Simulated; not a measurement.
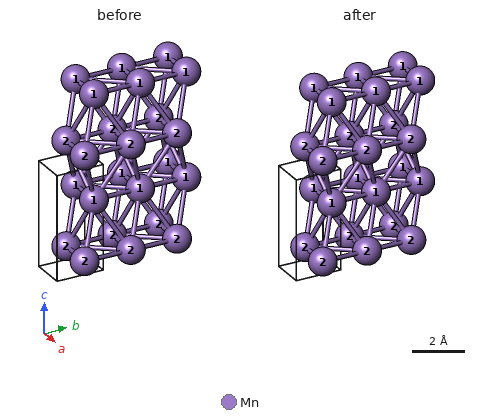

The structure of a crystal of Mn (built on the hcp type) (coarse preliminary run) before (left) and after (right) a relaxation, at one scale.

A ball-and-stick model of the cell of the calculation, repeated 2 × 3 × 2 with one cell outlined, seen slightly off an axis.

Theory: DFT PBE, scalar-relativistic, plane waves, PAW.

The input:
```yaml
crystal:
  lattice:
    - [2.5837984486, 0.0, 0.0]
    - [-1.2918992243, 2.2376350948, 0.0]
    - [0.0, 0.0, 4.2202041327]
  atoms:
    - { symbol: Mn, position: [0.3333333333, 0.6666666667, 0.75], spin: 3.5 }
    - { symbol: Mn, position: [0.6666666667, 0.3333333333, 0.25], spin: 3.5 }
basis:
  ecutwfc: 600
  ecutrho_ratio: 5
kpoints:
  mp_grid: { grid: [8, 8, 6] }
hamiltonian:
  xc: pbe
scf:
  occupations: { method: gaussian, width: 0.05 }
output:
  forces: true
  stress: true
  eigenvalues: true
  populations: true
magnetization:
  spin_polarized: true
relax:
  f_tol: 0.03
  max_steps: 60
  cell: { stress_tol: 0.3 }
```

**Describe what moved and what it gained.**

No atom moves by more than 0.005 Å relative to the cell. The volume changes by −12.3 %, with a = b 2.584 → 2.478 Å (−4.1 %), c 4.220 → 4.025 Å (−4.6 %). Some distances before and after: Mn1–Mn2 2.584 → 2.469 Å, Mn1–Mn1 2.584 → 2.478 Å. The space group stays P6_3/mmc (No. 194). The energy falls by 0.291 eV per cell of the calculation in 3 accepted moves (4 points after the start). All forces vanish by symmetry, so only the cell relaxes. Pressure: −27.56 GPa at the start and −0.03 GPa at the end. At 1 point the geometry stayed and the basis and grid were re-selected for the new cell (energy shift of 0.2 meV per cell of the calculation at most each time). The program noted that the starting moments weren't kept.

Run time: the PBE cell relaxation behind this (2 atoms in its input) took 7.9 s of wall time on 4 threads (processor not recorded). The program was a development build.
